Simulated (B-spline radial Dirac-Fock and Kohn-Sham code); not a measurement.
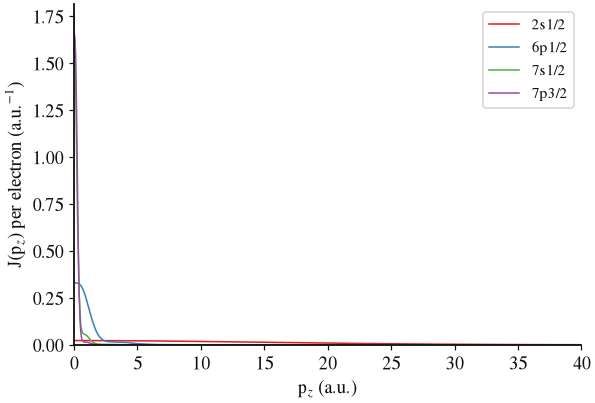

Compton profiles of the subshells 2s1/2, 6p1/2, 7s1/2 and 7p3/2, per electron. The figure is for neutral Fm, configuration [Rn] 5f12 7s1 7p1, which is not the ground configuration. Computed with a B-spline radial code: the impulse approximation on Dirac–Fock orbitals (average of configuration). Open shells are averaged over j.

Question: Which of them has the largest mean momentum?

Answer: 2s1/2, ⟨p⟩ = 46.8 a.u.

Question: Which of the subshells shown has the highest J(0), and what does that say?

Answer: 7s1/2, J(0) = 1.73 a.u.⁻¹. J(0) is half the mean of 1/p, so of those shown it has the most weight at low momentum.
